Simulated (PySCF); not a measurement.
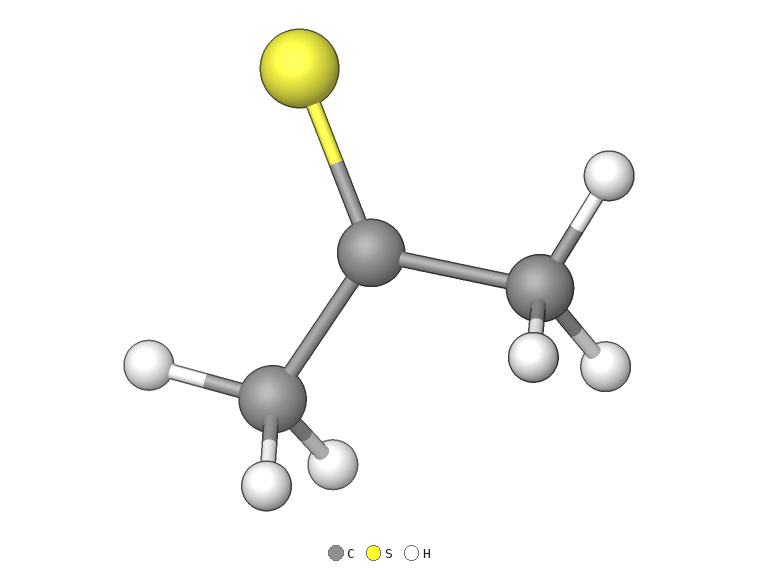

Ball-and-stick drawing of a structure. Every bond is drawn as one stick, whatever its order.

The geometry was computed by an optimisation with PBE0-D3(BJ)/def2-SVP. No frequency run is at hand to confirm it as a minimum.

What does the picture show?

The molecule is C₃H₆S. SMILES: `CC(C)=S`. It has no ring. Coordination: 2 C tetrahedral; 1 C trigonal planar.

The parts below concern this one geometry. Atoms keep their numbers from picture to picture.

**Polarisability**

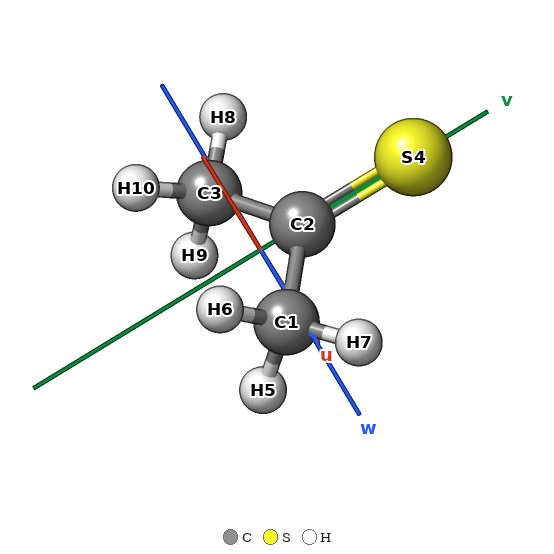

The lines u, v and w are the principal axes of the static dipole polarisability. No frequency run is at hand to confirm it as a minimum. Computed with CAM-B3LYP/def2-SVPD (PySCF 2.14.0).

Along which axis is the molecule most polarisable, and along which least?

Most along v (nearly parallel to the C2–S4 bond), least along u.

Give the three principal values.

u 45.6, v 76.8, w 58.6 bohr³; mean 60.4, anisotropy 27.1 bohr³.

**Core levels**

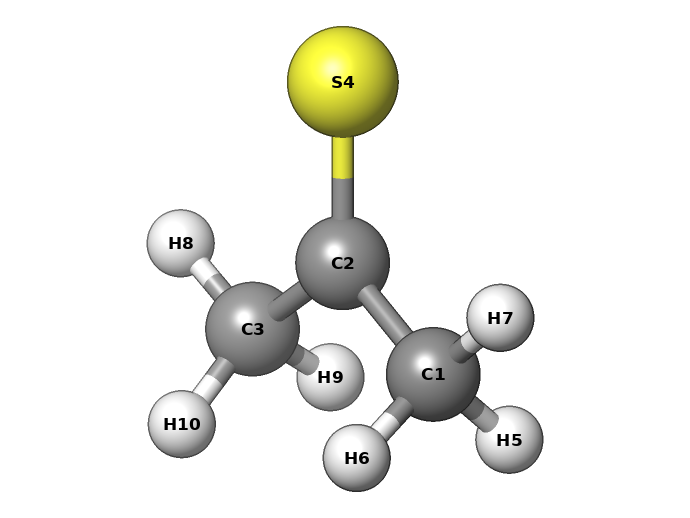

No frequency run is at hand to confirm it as a minimum. Properties computed with delta-SCF UKS SCAN, pcX-2 on the ionised atom, pcseg-1 elsewhere, spin-free X2C (PySCF 2.14.0).

Give the core-electron binding energies (to vacuum; p and d levels without spin–orbit splitting) of C1 1s, C2 1s, S4 1s, S4 2p.

| atom | level | binding energy (eV) |
| --- | --- | --- |
| C1 | 1s | 291.2 |
| C2 | 1s | 292.1 |
| S4 | 1s | 2476.2 |
| S4 | 2p | 168.9 |

**NMR shielding**

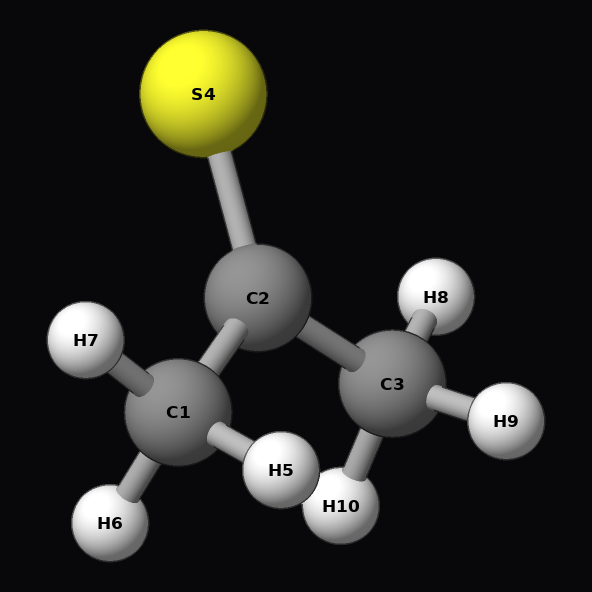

No frequency run is at hand to confirm it as a minimum. Method: GIAO PBE0/pcSseg-1 NMR shielding, non-relativistic, gas phase (PySCF 2.14.0). Principal shieldings σ11 ≤ σ22 ≤ σ33, span Ω = σ33 − σ11, skew κ = 3(σiso − σ22)/Ω.

Which C atom has the most anisotropic shielding?

C2, with a span of 408 ppm.

Give the shielding tensors of the C atoms.

```
atom     σ11     σ22    σ33   σiso      Ω     κ
  C1   118.1   123.3  181.7  141.0   63.6  0.83
  C2  −261.0  −144.6  147.4  −86.1  408.4  0.43
  C3   118.3   123.4  181.8  141.2   63.5  0.84
```

Shieldings and span in ppm.

**Excitation**

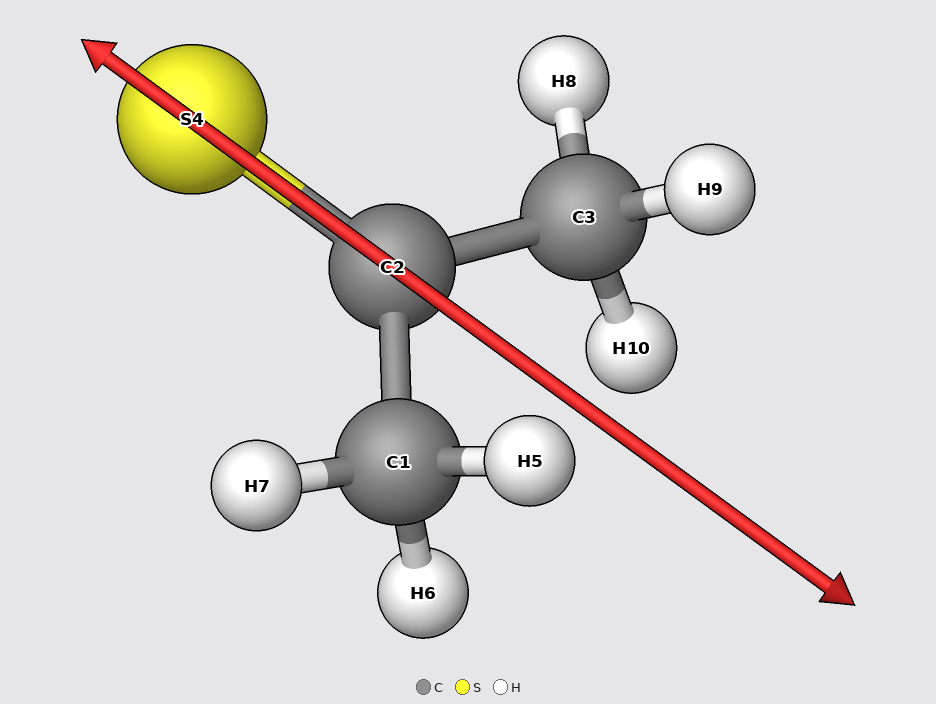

The double arrow shows the direction of the transition dipole to excited singlet state 2 (its length means nothing). No frequency run is at hand to confirm it as a minimum. Properties computed with TDDFT CAM-B3LYP/def2-SVPD, vertical, gas phase, core orbitals frozen in the response (PySCF 2.14.0).

How is the transition polarised?

Nearly parallel to the C2–S4 bond.

Give its energy, strength and character.

5.80 eV (214 nm), oscillator strength 0.28, mainly HOMO−1 → LUMO (weight 0.94); transition dipole 3.58 D.

Run times: 4 timed runs behind this (inputs of 10 atoms) took 8.7 to 32 s of wall time each, on one thread of Arm Neoverse V2. Of these: PBE0/pcSseg-1 NMR shielding, 8.7 s; PBE0-D3(BJ)/def2-SVP geometry optimisation, 16 s; TDDFT CAM-B3LYP/def2-SVPD, 32 s. The times give a sense of scale, and aren't a controlled comparison. The hosts were shared, so the times are rough.
